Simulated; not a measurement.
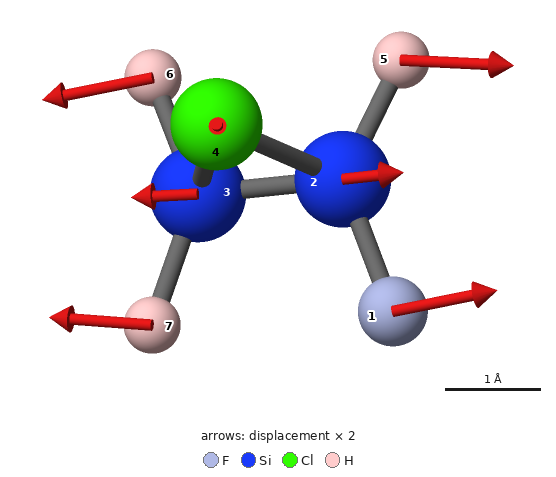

This is a relaxation of Si$_{2}$H$_{3}$ClF (charge +1). The starting structure is drawn; red arrows show the displacements, magnified 2 times. The two geometries are superimposed by the best rigid fit.

The picture is a ball-and-stick view, seen at a tilt.

Computed with RKS PBE-D4/def2-SVP. Set-up: force threshold 0.03 eV/Å; at most 250 steps.

What happened in the run?

Answer. After 7 geometry steps the energy has fallen by 8.988 eV. The largest force component goes from 35 to 0.021 eV/Å. The largest move after the best rigid fit is that of H5, 0.63 Å. By element the largest moves are H 0.63 Å, F 0.58 Å, Si 0.36 Å, Cl 0.09 Å. Near-neighbour distances that change, for instance: Si2–Si3 1.592 → 2.290 Å, Si2–H5 1.416 → 1.488 Å, Si2–Cl4 2.214 → 2.275 Å, Si3–Cl4 2.229 → 2.282 Å. Among the angles between lasting bonds that change: F1–Si2–H5 134.0° → 113.7°, Si2–Cl4–Si3 42.0° → 60.3°, H6–Si3–H7 138.6° → 120.4°.

Cost: the run behind this (7 atoms in its input) took 12 s on 2 threads of Arm Neoverse V1. Command: `dft run in.yaml --threads 2 --pin off --events-out ev --progress --plain --max-ram 4352MiB`. The host was shared, and the program was a development build.
